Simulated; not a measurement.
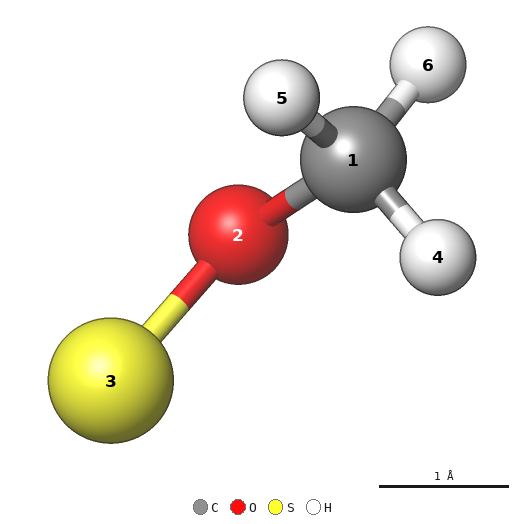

The view is orthographic, and the bar gives the scale. The species is neutral and a spin doublet. The geometry was computed by an optimisation with PBE0-D4/def2-TZVP. No frequency run is at hand to confirm it as a minimum.

Write Cartesian coordinates in Å in the frame of the picture: x to the right, y up, z towards the viewer, origin at the mean of the atomic positions.

```xyz
6
CH3OS
C    0.35   0.31   0.11
O   -0.55  -0.28  -0.83
S   -1.54  -1.42  -0.27
H    1.01  -0.45   0.53
H   -0.21   0.79   0.91
H    0.93   1.05  -0.44
```

The PBE0-D4/def2-TZVP run behind this (6 atoms in its input) took 19 s of wall time on 2 threads of Arm Neoverse V2. The host was shared with other jobs. The program was a development build.
